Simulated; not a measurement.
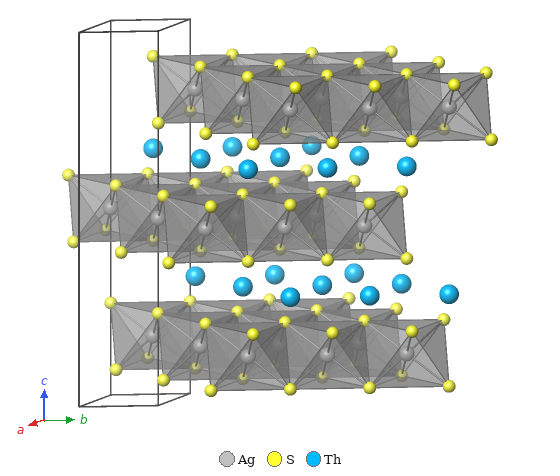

Polyhedra are drawn about Ag (bonds: Ag–S below 3.1 Å); other atoms are plain spheres.

ThAgS2 (space group R-3m, No. 166). Coordinates: the input geometry of an electronic-structure calculation (not necessarily at equilibrium); the starting structure was generated, so it need not be a known form of this composition.

**What figure surrounds each Ag atom, and what does it share with the other drawn polyhedra?**

Ag: AgS6 octahedron, sharing edges with six neighbours.

**What is the connectivity of the polyhedra: isolated, groups, chains, layers or framework?**

They form layers of edge-sharing octahedra parallel to (001). Their corner atoms also have Th as close neighbours (those links are not drawn).

A run of the PBEsol single point behind this (4 atoms in its input) needed 21 s of wall time on 4 threads of Arm Neoverse V1, with a peak memory of 0.87 GiB. The host was shared with other jobs. The program was a development build.
